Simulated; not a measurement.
## Molecular dynamics of BH₂Cl₃ (part 1 of 4)

System: BH₂Cl₃.
Method: RKS PBE0/def2-SVP.

It belongs to a series of runs on one base structure; here: dynamics from the highest image of the converged band.

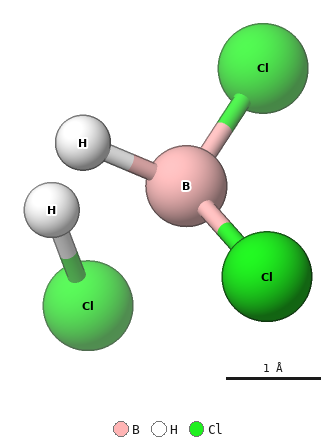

Fig. 1: The input geometry (ball-and-stick view, seen at a tilt).

### The input
```yaml
crystal:
  periodic: [false, false, false]
  atoms:
    - { symbol: B, position_ang: [0.014291, -0.239645, 0.066367] }
    - { symbol: H, position_ang: [0.012346, 0.185326, 1.29183] }
    - { symbol: Cl, position_ang: [1.539922, 0.171267, -0.71804] }
    - { symbol: Cl, position_ang: [-1.537662, 0.102575, -0.699143] }
    - { symbol: Cl, position_ang: [0.062977, -2.249927, 0.688057] }
    - { symbol: H, position_ang: [0.037027, -0.893295, 1.390629] }
basis:
  gaussian: { orbitals: def2-SVP }
hamiltonian:
  xc: pbe0
md:
  timestep: 0.5
  n_steps: 200
  ensemble: nve
  temperature: 300.0
  initial_velocities: maxwell_boltzmann
  seed: 8282
```

Hardware: 1 thread of Arm Neoverse V2, 24 GiB of memory available, shared host.

Command:
```bash
dft run input.yaml --threads 1 --pin off --max-ram 2048MiB --backend cpu --events-out ev --progress --plain --runs-dir out
```

### Output
```
Engine: dft, aarch64-unknown-linux-gnu
Functional definition: PBE0
  parameter a = 0.25
  parameter kappa = 0.804
  parameter beta = 0.06672455060314922
  exchange = (1 - a)*pbe_x(kappa = kappa, mu = beta*pi^2/3) + a*exact_x
  correlation = pbe_c(beta = beta)
792 factors; integrals over basis functions are off by at most 3.6e-4 eV
mean field evaluation 1: about -38252.1789 eV, gradient 9.4e0 eV
mean field evaluation 2: about -38252.3344 eV, gradient 6.2e0 eV
mean field evaluation 4: about -38252.4318 eV, gradient 6.2e-1 eV
mean field evaluation 8: about -38252.4785 eV, gradient 5.4e-2 eV
mean field -38252.47855426 eV, -1405.7526584080 hartree, gradient 7.7e-5 eV, S^2 0.000000; 0 other end points of the search recorded, 0 dependent functions left out
the calculation of the forces begins
reference -38252.47857274 eV, -1405.7526590871 hartree; 29, 29 occupied and 49, 49 virtual orbitals, 792 factors
md step     0: t =     0.00 fs  T =   300.0 K  F+E_penalty+E_count = -38252.47855426 eV  E_kin = 0.155112 eV  conserved = -38252.32344227 eV  (24 SCF iters)
these checks for a lower state are left out or cut short: starts, cluster_reference, orbital_swaps, neighbouring_geometries, increment
792 factors; integrals over basis functions are off by at most 3.5e-4 eV
mean field evaluation 16: about -38252.4291 eV, gradient 8.7e-1 eV
mean field -38252.47702082 eV, -1405.7526020549 hartree, gradient 8.8e-6 eV, S^2 0.000000; 0 other end points of the search recorded, 0 dependent functions left out
the calculation of the forces begins
reference -38252.47703929 eV, -1405.7526027338 hartree; 29, 29 occupied and 49, 49 virtual orbitals, 792 factors
md step     1: t =     0.50 fs  T =   297.1 K  F+E_penalty+E_count = -38252.47702082 eV  E_kin = 0.153590 eV  conserved = -38252.32343099 eV  (29 SCF iters)
[... from here on the SCF iterations and repeated set-up lines of each step are left out, up to the last step ...]
md step     2: t =     1.00 fs  T =   288.5 K  F+E_penalty+E_count = -38252.47256140 eV  E_kin = 0.149156 eV  conserved = -38252.32340521 eV  (29 SCF iters)
md step     3: t =     1.50 fs  T =   275.0 K  F+E_penalty+E_count = -38252.46556700 eV  E_kin = 0.142200 eV  conserved = -38252.32336720 eV  (30 SCF iters)
md step     4: t =     2.00 fs  T =   257.8 K  F+E_penalty+E_count = -38252.45662043 eV  E_kin = 0.133299 eV  conserved = -38252.32332127 eV  (29 SCF iters)
md step     5: t =     2.50 fs  T =   238.2 K  F+E_penalty+E_count = -38252.44643137 eV  E_kin = 0.123159 eV  conserved = -38252.32327264 eV  (29 SCF iters)
md step     6: t =     3.00 fs  T =   217.6 K  F+E_penalty+E_count = -38252.43575221 eV  E_kin = 0.112525 eV  conserved = -38252.32322733 eV  (30 SCF iters)
md step     7: t =     3.50 fs  T =   197.5 K  F+E_penalty+E_count = -38252.42528644 eV  E_kin = 0.102096 eV  conserved = -38252.32319046 eV  (29 SCF iters)
md step     8: t =     4.00 fs  T =   178.8 K  F+E_penalty+E_count = -38252.41560973 eV  E_kin = 0.092444 eV  conserved = -38252.32316528 eV  (30 SCF iters)
md step     9: t =     4.50 fs  T =   162.4 K  F+E_penalty+E_count = -38252.40711937 eV  E_kin = 0.083967 eV  conserved = -38252.32315254 eV  (30 SCF iters)
md step    10: t =     5.00 fs  T =   148.7 K  F+E_penalty+E_count = -38252.40002211 eV  E_kin = 0.076872 eV  conserved = -38252.32315060 eV  (31 SCF iters)
md step    11: t =     5.50 fs  T =   137.7 K  F+E_penalty+E_count = -38252.39435969 eV  E_kin = 0.071204 eV  conserved = -38252.32315582 eV  (31 SCF iters)
md step    12: t =     6.00 fs  T =   129.4 K  F+E_penalty+E_count = -38252.39006277 eV  E_kin = 0.066899 eV  conserved = -38252.32316405 eV  (30 SCF iters)
md step    13: t =     6.50 fs  T =   123.5 K  F+E_penalty+E_count = -38252.38701643 eV  E_kin = 0.063845 eV  conserved = -38252.32317165 eV  (24 SCF iters)
md step    14: t =     7.00 fs  T =   119.8 K  F+E_penalty+E_count = -38252.38511990 eV  E_kin = 0.061944 eV  conserved = -38252.32317542 eV  (24 SCF iters)
md step    15: t =     7.50 fs  T =   118.3 K  F+E_penalty+E_count = -38252.38433130 eV  E_kin = 0.061157 eV  conserved = -38252.32317440 eV  (25 SCF iters)
md step    16: t =     8.00 fs  T =   119.0 K  F+E_penalty+E_count = -38252.38468653 eV  E_kin = 0.061518 eV  conserved = -38252.32316869 eV  (24 SCF iters)
md step    17: t =     8.50 fs  T =   122.1 K  F+E_penalty+E_count = -38252.38629612 eV  E_kin = 0.063136 eV  conserved = -38252.32315983 eV  (25 SCF iters)
md step    18: t =     9.00 fs  T =   128.0 K  F+E_penalty+E_count = -38252.38932134 eV  E_kin = 0.066171 eV  conserved = -38252.32315015 eV  (24 SCF iters)
md step    19: t =     9.50 fs  T =   136.9 K  F+E_penalty+E_count = -38252.39393648 eV  E_kin = 0.070794 eV  conserved = -38252.32314232 eV  (24 SCF iters)
md step    20: t =    10.00 fs  T =   149.2 K  F+E_penalty+E_count = -38252.40028405 eV  E_kin = 0.077145 eV  conserved = -38252.32313909 eV  (24 SCF iters)
md step    21: t =    10.50 fs  T =   165.0 K  F+E_penalty+E_count = -38252.40842936 eV  E_kin = 0.085286 eV  conserved = -38252.32314297 eV  (24 SCF iters)
md step    22: t =    11.00 fs  T =   184.1 K  F+E_penalty+E_count = -38252.41832122 eV  E_kin = 0.095166 eV  conserved = -38252.32315512 eV  (30 SCF iters)
md step    23: t =    11.50 fs  T =   206.2 K  F+E_penalty+E_count = -38252.42976933 eV  E_kin = 0.106594 eV  conserved = -38252.32317582 eV  (30 SCF iters)
md step    24: t =    12.00 fs  T =   230.6 K  F+E_penalty+E_count = -38252.44244249 eV  E_kin = 0.119239 eV  conserved = -38252.32320345 eV  (29 SCF iters)
md step    25: t =    12.50 fs  T =   256.6 K  F+E_penalty+E_count = -38252.45589523 eV  E_kin = 0.132661 eV  conserved = -38252.32323452 eV  (29 SCF iters)
md step    26: t =    13.00 fs  T =   283.1 K  F+E_penalty+E_count = -38252.46962265 eV  E_kin = 0.146358 eV  conserved = -38252.32326436 eV  (29 SCF iters)
md step    27: t =    13.50 fs  T =   309.2 K  F+E_penalty+E_count = -38252.48313598 eV  E_kin = 0.159848 eV  conserved = -38252.32328786 eV  (30 SCF iters)
md step    28: t =    14.00 fs  T =   334.1 K  F+E_penalty+E_count = -38252.49604519 eV  E_kin = 0.172745 eV  conserved = -38252.32330030 eV  (29 SCF iters)
md step    29: t =    14.50 fs  T =   357.5 K  F+E_penalty+E_count = -38252.50813184 eV  E_kin = 0.184833 eV  conserved = -38252.32329908 eV  (29 SCF iters)
md step    30: t =    15.00 fs  T =   379.3 K  F+E_penalty+E_count = -38252.51939310 eV  E_kin = 0.196109 eV  conserved = -38252.32328416 eV  (29 SCF iters)
md step    31: t =    15.50 fs  T =   399.9 K  F+E_penalty+E_count = -38252.53004642 eV  E_kin = 0.206789 eV  conserved = -38252.32325769 eV  (29 SCF iters)
md step    32: t =    16.00 fs  T =   420.2 K  F+E_penalty+E_count = -38252.54049413 eV  E_kin = 0.217270 eV  conserved = -38252.32322452 eV  (29 SCF iters)
md step    33: t =    16.50 fs  T =   441.1 K  F+E_penalty+E_count = -38252.55125251 eV  E_kin = 0.228062 eV  conserved = -38252.32319059 eV  (29 SCF iters)
md step    34: t =    17.00 fs  T =   463.6 K  F+E_penalty+E_count = -38252.56286115 eV  E_kin = 0.239700 eV  conserved = -38252.32316157 eV  (29 SCF iters)
md step    35: t =    17.50 fs  T =   488.6 K  F+E_penalty+E_count = -38252.57579098 eV  E_kin = 0.252648 eV  conserved = -38252.32314260 eV  (26 SCF iters)
md step    36: t =    18.00 fs  T =   516.8 K  F+E_penalty+E_count = -38252.59036477 eV  E_kin = 0.267228 eV  conserved = -38252.32313695 eV  (29 SCF iters)
md step    37: t =    18.50 fs  T =   548.4 K  F+E_penalty+E_count = -38252.60670603 eV  E_kin = 0.283560 eV  conserved = -38252.32314559 eV  (29 SCF iters)
md step    38: t =    19.00 fs  T =   583.2 K  F+E_penalty+E_count = -38252.62472342 eV  E_kin = 0.301557 eV  conserved = -38252.32316669 eV  (29 SCF iters)
md step    39: t =    19.50 fs  T =   620.7 K  F+E_penalty+E_count = -38252.64413661 eV  E_kin = 0.320941 eV  conserved = -38252.32319583 eV  (29 SCF iters)
md step    40: t =    20.00 fs  T =   660.1 K  F+E_penalty+E_count = -38252.66454274 eV  E_kin = 0.341316 eV  conserved = -38252.32322656 eV  (30 SCF iters)
md step    41: t =    20.50 fs  T =   700.7 K  F+E_penalty+E_count = -38252.68551589 eV  E_kin = 0.362265 eV  conserved = -38252.32325095 eV  (29 SCF iters)
md step    42: t =    21.00 fs  T =   741.6 K  F+E_penalty+E_count = -38252.70672322 eV  E_kin = 0.383461 eV  conserved = -38252.32326234 eV  (29 SCF iters)
md step    43: t =    21.50 fs  T =   782.9 K  F+E_penalty+E_count = -38252.72802334 eV  E_kin = 0.404766 eV  conserved = -38252.32325739 eV  (29 SCF iters)
md step    44: t =    22.00 fs  T =   824.4 K  F+E_penalty+E_count = -38252.74950866 eV  E_kin = 0.426270 eV  conserved = -38252.32323913 eV  (28 SCF iters)
md step    45: t =    22.50 fs  T =   866.9 K  F+E_penalty+E_count = -38252.77145594 eV  E_kin = 0.448239 eV  conserved = -38252.32321704 eV  (28 SCF iters)
md step    46: t =    23.00 fs  T =   910.9 K  F+E_penalty+E_count = -38252.79418374 eV  E_kin = 0.470979 eV  conserved = -38252.32320428 eV  (28 SCF iters)
md step    47: t =    23.50 fs  T =   956.7 K  F+E_penalty+E_count = -38252.81785984 eV  E_kin = 0.494648 eV  conserved = -38252.32321211 eV  (29 SCF iters)
md step    48: t =    24.00 fs  T =  1004.0 K  F+E_penalty+E_count = -38252.84234148 eV  E_kin = 0.519097 eV  conserved = -38252.32324416 eV  (29 SCF iters)
md step    49: t =    24.50 fs  T =  1051.8 K  F+E_penalty+E_count = -38252.86713097 eV  E_kin = 0.543837 eV  conserved = -38252.32329394 eV  (29 SCF iters)
md step    50: t =    25.00 fs  T =  1098.8 K  F+E_penalty+E_count = -38252.89148011 eV  E_kin = 0.568132 eV  conserved = -38252.32334762 eV  (29 SCF iters)
md step    51: t =    25.50 fs  T =  1143.5 K  F+E_penalty+E_count = -38252.91460333 eV  E_kin = 0.591214 eV  conserved = -38252.32338978 eV  (29 SCF iters)
md step    52: t =    26.00 fs  T =  1184.6 K  F+E_penalty+E_count = -38252.93591110 eV  E_kin = 0.612501 eV  conserved = -38252.32340995 eV  (29 SCF iters)
md step    53: t =    26.50 fs  T =  1221.9 K  F+E_penalty+E_count = -38252.95517220 eV  E_kin = 0.631768 eV  conserved = -38252.32340447 eV  (25 SCF iters)
md step    54: t =    27.00 fs  T =  1255.6 K  F+E_penalty+E_count = -38252.97255753 eV  E_kin = 0.649179 eV  conserved = -38252.32337862 eV  (29 SCF iters)
md step    55: t =    27.50 fs  T =  1286.6 K  F+E_penalty+E_count = -38252.98855455 eV  E_kin = 0.665211 eV  conserved = -38252.32334318 eV  (29 SCF iters)
md step    56: t =    28.00 fs  T =  1316.1 K  F+E_penalty+E_count = -38253.00379514 eV  E_kin = 0.680485 eV  conserved = -38252.32331031 eV  (29 SCF iters)
md step    57: t =    28.50 fs  T =  1345.3 K  F+E_penalty+E_count = -38253.01886058 eV  E_kin = 0.695571 eV  conserved = -38252.32328947 eV  (29 SCF iters)
md step    58: t =    29.00 fs  T =  1374.8 K  F+E_penalty+E_count = -38253.03412383 eV  E_kin = 0.710838 eV  conserved = -38252.32328592 eV  (29 SCF iters)
md step    59: t =    29.50 fs  T =  1404.8 K  F+E_penalty+E_count = -38253.04965732 eV  E_kin = 0.726356 eV  conserved = -38252.32330090 eV  (29 SCF iters)
md step    60: t =    30.00 fs  T =  1434.9 K  F+E_penalty+E_count = -38253.06521053 eV  E_kin = 0.741879 eV  conserved = -38252.32333152 eV  (29 SCF iters)
md step    61: t =    30.50 fs  T =  1463.9 K  F+E_penalty+E_count = -38253.08025683 eV  E_kin = 0.756886 eV  conserved = -38252.32337073 eV  (29 SCF iters)
md step    62: t =    31.00 fs  T =  1490.6 K  F+E_penalty+E_count = -38253.09410590 eV  E_kin = 0.770698 eV  conserved = -38252.32340826 eV  (29 SCF iters)
md step    63: t =    31.50 fs  T =  1513.7 K  F+E_penalty+E_count = -38253.10606292 eV  E_kin = 0.782629 eV  conserved = -38252.32343382 eV  (29 SCF iters)
md step    64: t =    32.00 fs  T =  1532.1 K  F+E_penalty+E_count = -38253.11559601 eV  E_kin = 0.792157 eV  conserved = -38252.32343900 eV  (29 SCF iters)
md step    65: t =    32.50 fs  T =  1545.4 K  F+E_penalty+E_count = -38253.12247608 eV  E_kin = 0.799057 eV  conserved = -38252.32341912 eV  (29 SCF iters)
md step    66: t =    33.00 fs  T =  1554.0 K  F+E_penalty+E_count = -38253.12685773 eV  E_kin = 0.803482 eV  conserved = -38252.32337536 eV  (29 SCF iters)
md step    67: t =    33.50 fs  T =  1558.8 K  F+E_penalty+E_count = -38253.12926735 eV  E_kin = 0.805951 eV  conserved = -38252.32331641 eV  (29 SCF iters)
md step    68: t =    34.00 fs  T =  1561.2 K  F+E_penalty+E_count = -38253.13047755 eV  E_kin = 0.807220 eV  conserved = -38252.32325728 eV  (29 SCF iters)
md step    69: t =    34.50 fs  T =  1562.9 K  F+E_penalty+E_count = -38253.13128760 eV  E_kin = 0.808073 eV  conserved = -38252.32321472 eV  (29 SCF iters)
md step    70: t =    35.00 fs  T =  1564.8 K  F+E_penalty+E_count = -38253.13227860 eV  E_kin = 0.809078 eV  conserved = -38252.32320052 eV  (29 SCF iters)
md step    71: t =    35.50 fs  T =  1567.4 K  F+E_penalty+E_count = -38253.13363917 eV  E_kin = 0.810422 eV  conserved = -38252.32321728 eV  (25 SCF iters)
md step    72: t =    36.00 fs  T =  1570.2 K  F+E_penalty+E_count = -38253.13513402 eV  E_kin = 0.811878 eV  conserved = -38252.32325595 eV  (29 SCF iters)
md step    73: t =    36.50 fs  T =  1572.3 K  F+E_penalty+E_count = -38253.13623608 eV  E_kin = 0.812936 eV  conserved = -38252.32330024 eV  (29 SCF iters)
md step    74: t =    37.00 fs  T =  1572.5 K  F+E_penalty+E_count = -38253.13636652 eV  E_kin = 0.813033 eV  conserved = -38252.32333312 eV  (29 SCF iters)
md step    75: t =    37.50 fs  T =  1570.1 K  F+E_penalty+E_count = -38253.13514714 eV  E_kin = 0.811805 eV  conserved = -38252.32334247 eV  (29 SCF iters)
md step    76: t =    38.00 fs  T =  1565.2 K  F+E_penalty+E_count = -38253.13257508 eV  E_kin = 0.809250 eV  conserved = -38252.32332494 eV  (29 SCF iters)
md step    77: t =    38.50 fs  T =  1558.4 K  F+E_penalty+E_count = -38253.12906639 eV  E_kin = 0.805781 eV  conserved = -38252.32328551 eV  (29 SCF iters)
md step    78: t =    39.00 fs  T =  1551.4 K  F+E_penalty+E_count = -38253.12536861 eV  E_kin = 0.802133 eV  conserved = -38252.32323545 eV  (29 SCF iters)
md step    79: t =    39.50 fs  T =  1545.7 K  F+E_penalty+E_count = -38253.12237675 eV  E_kin = 0.799188 eV  conserved = -38252.32318839 eV  (29 SCF iters)
md step    80: t =    40.00 fs  T =  1542.9 K  F+E_penalty+E_count = -38253.12091033 eV  E_kin = 0.797753 eV  conserved = -38252.32315767 eV  (29 SCF iters)
md step    81: t =    40.50 fs  T =  1544.1 K  F+E_penalty+E_count = -38253.12150587 eV  E_kin = 0.798354 eV  conserved = -38252.32315182 eV  (29 SCF iters)
md step    82: t =    41.00 fs  T =  1549.4 K  F+E_penalty+E_count = -38253.12427724 eV  E_kin = 0.801104 eV  conserved = -38252.32317349 eV  (29 SCF iters)
md step    83: t =    41.50 fs  T =  1558.2 K  F+E_penalty+E_count = -38253.12887162 eV  E_kin = 0.805653 eV  conserved = -38252.32321900 eV  (29 SCF iters)
md step    84: t =    42.00 fs  T =  1569.0 K  F+E_penalty+E_count = -38253.13453102 eV  E_kin = 0.811252 eV  conserved = -38252.32327859 eV  (29 SCF iters)
md step    85: t =    42.50 fs  T =  1580.0 K  F+E_penalty+E_count = -38253.14024896 eV  E_kin = 0.816910 eV  conserved = -38252.32333856 eV  (29 SCF iters)
md step    86: t =    43.00 fs  T =  1589.1 K  F+E_penalty+E_count = -38253.14499045 eV  E_kin = 0.821606 eV  conserved = -38252.32338439 eV  (29 SCF iters)
md step    87: t =    43.50 fs  T =  1594.7 K  F+E_penalty+E_count = -38253.14793243 eV  E_kin = 0.824523 eV  conserved = -38252.32340951 eV  (29 SCF iters)
md step    88: t =    44.00 fs  T =  1596.1 K  F+E_penalty+E_count = -38253.14863551 eV  E_kin = 0.825238 eV  conserved = -38252.32339738 eV  (29 SCF iters)
md step    89: t =    44.50 fs  T =  1593.3 K  F+E_penalty+E_count = -38253.14717240 eV  E_kin = 0.823816 eV  conserved = -38252.32335672 eV  (25 SCF iters)
md step    90: t =    45.00 fs  T =  1587.4 K  F+E_penalty+E_count = -38253.14406484 eV  E_kin = 0.820765 eV  conserved = -38252.32329944 eV  (29 SCF iters)
md step    91: t =    45.50 fs  T =  1579.9 K  F+E_penalty+E_count = -38253.14010980 eV  E_kin = 0.816866 eV  conserved = -38252.32324360 eV  (29 SCF iters)
md step    92: t =    46.00 fs  T =  1572.2 K  F+E_penalty+E_count = -38253.13610972 eV  E_kin = 0.812902 eV  conserved = -38252.32320732 eV  (29 SCF iters)
md step    93: t =    46.50 fs  T =  1565.5 K  F+E_penalty+E_count = -38253.13260445 eV  E_kin = 0.809403 eV  conserved = -38252.32320107 eV  (29 SCF iters)
md step    94: t =    47.00 fs  T =  1559.8 K  F+E_penalty+E_count = -38253.12970913 eV  E_kin = 0.806484 eV  conserved = -38252.32322464 eV  (29 SCF iters)
md step    95: t =    47.50 fs  T =  1554.7 K  F+E_penalty+E_count = -38253.12711578 eV  E_kin = 0.803849 eV  conserved = -38252.32326706 eV  (29 SCF iters)
md step    96: t =    48.00 fs  T =  1549.1 K  F+E_penalty+E_count = -38253.12425243 eV  E_kin = 0.800940 eV  conserved = -38252.32331203 eV  (29 SCF iters)
md step    97: t =    48.50 fs  T =  1541.8 K  F+E_penalty+E_count = -38253.12052550 eV  E_kin = 0.797182 eV  conserved = -38252.32334394 eV  (29 SCF iters)
md step    98: t =    49.00 fs  T =  1532.2 K  F+E_penalty+E_count = -38253.11555160 eV  E_kin = 0.792199 eV  conserved = -38252.32335291 eV  (29 SCF iters)
md step    99: t =    49.50 fs  T =  1520.1 K  F+E_penalty+E_count = -38253.10930828 eV  E_kin = 0.785968 eV  conserved = -38252.32334070 eV  (29 SCF iters)
md step   100: t =    50.00 fs  T =  1506.4 K  F+E_penalty+E_count = -38253.10214873 eV  E_kin = 0.778845 eV  conserved = -38252.32330328 eV  (28 SCF iters)
md step   101: t =    50.50 fs  T =  1492.1 K  F+E_penalty+E_count = -38253.09475353 eV  E_kin = 0.771500 eV  conserved = -38252.32325379 eV  (28 SCF iters)
md step   102: t =    51.00 fs  T =  1479.1 K  F+E_penalty+E_count = -38253.08796973 eV  E_kin = 0.764767 eV  conserved = -38252.32320299 eV  (29 SCF iters)
md step   103: t =    51.50 fs  T =  1468.9 K  F+E_penalty+E_count = -38253.08264063 eV  E_kin = 0.759479 eV  conserved = -38252.32316180 eV  (29 SCF iters)
md step   104: t =    52.00 fs  T =  1462.7 K  F+E_penalty+E_count = -38253.07943448 eV  E_kin = 0.756296 eV  conserved = -38252.32313850 eV  (29 SCF iters)
md step   105: t =    52.50 fs  T =  1461.3 K  F+E_penalty+E_count = -38253.07870937 eV  E_kin = 0.755571 eV  conserved = -38252.32313799 eV  (28 SCF iters)
md step   106: t =    53.00 fs  T =  1464.6 K  F+E_penalty+E_count = -38253.08043786 eV  E_kin = 0.757278 eV  conserved = -38252.32316013 eV  (28 SCF iters)
md step   107: t =    53.50 fs  T =  1471.9 K  F+E_penalty+E_count = -38253.08421338 eV  E_kin = 0.761014 eV  conserved = -38252.32319915 eV  (25 SCF iters)
md step   108: t =    54.00 fs  T =  1481.7 K  F+E_penalty+E_count = -38253.08934697 eV  E_kin = 0.766103 eV  conserved = -38252.32324419 eV  (29 SCF iters)
md step   109: t =    54.50 fs  T =  1492.7 K  F+E_penalty+E_count = -38253.09504219 eV  E_kin = 0.771760 eV  conserved = -38252.32328213 eV  (29 SCF iters)
md step   110: t =    55.00 fs  T =  1503.4 K  F+E_penalty+E_count = -38253.10060740 eV  E_kin = 0.777307 eV  conserved = -38252.32330089 eV  (29 SCF iters)
```

The PBE0/def2-SVP dynamics run behind this (6 atoms in its input) took 8.9 min of wall time on one thread of Arm Neoverse V2. The machine was shared with other jobs. The program was a development build.
